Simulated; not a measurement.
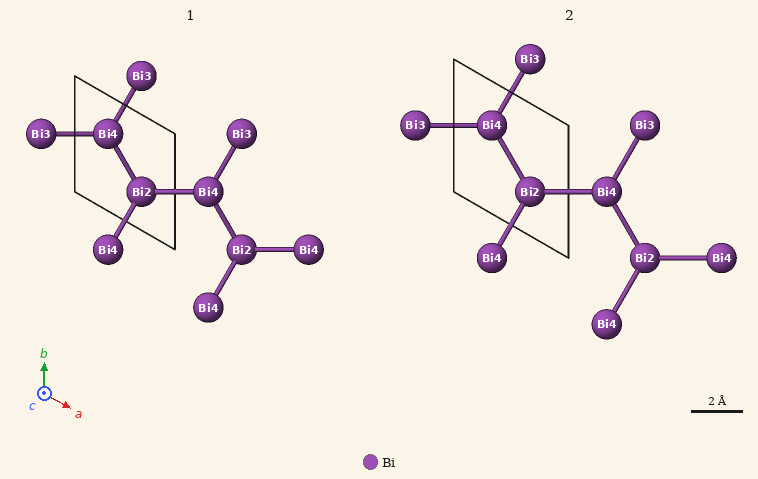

Two geometries of a crystal of Bi (built on the lonsdaleite_194 type) (coarse preliminary run), drawn at one scale. One is the start of a relaxation, the other its converged end. Style: ball-and-stick. Shown: the cell of the calculation, repeated 2 × 1 × 1 with one cell outlined, along the c axis.

The calculation used DFT PBEsol, scalar-relativistic, plane waves, PAW. Set-up: plane-wave cutoff 420 eV; k-point mesh 6 × 6 × 2; occupations gaussian; smearing width 0.1 eV; no spin polarisation; cell and atoms relaxed; force threshold 0.04 eV/Å; at most 70 steps.

Q: Which of the two is the end point?

A: Structure 2 is the relaxed one. Case: lonsdaleite type (P6_3/mmc, No. 194). The largest moves relative to the cell, 0.14 Å, are those of Bi atoms. The drawn cell changes as follows: a = b 4.607 → 5.275 Å (+14.5 %), c 7.601 → 7.403 Å (−2.6 %); the volume changes by +27.7 %. Among the contacts that change: Bi–Bi 2.824 → 3.113 Å, Bi–Bi 2.850 → 3.054 Å. Bond angles that change, for instance: Bi–Bi–Bi 109.7° → 102.0°, Bi–Bi–Bi 109.3° → 115.8°. The space group stays P6_3/mmc (No. 194). The energy falls by 465 meV per atom in 6 accepted moves (8 points after the start). The largest force component goes from 0.21 to 0.00066 eV/Å. Pressure: 16.52 GPa at the start and 0.10 GPa at the end. At 2 points the geometry stayed and the basis and grid were re-selected for the new cell (energy shift of 6.8 meV per atom at most each time).

Limits of the set-up: the k-point mesh is coarse for a cell with partly filled bands.

Timing: the PBEsol cell relaxation behind this (4 atoms in its input) took 28 s on one thread (processor not recorded). The program was a development build.
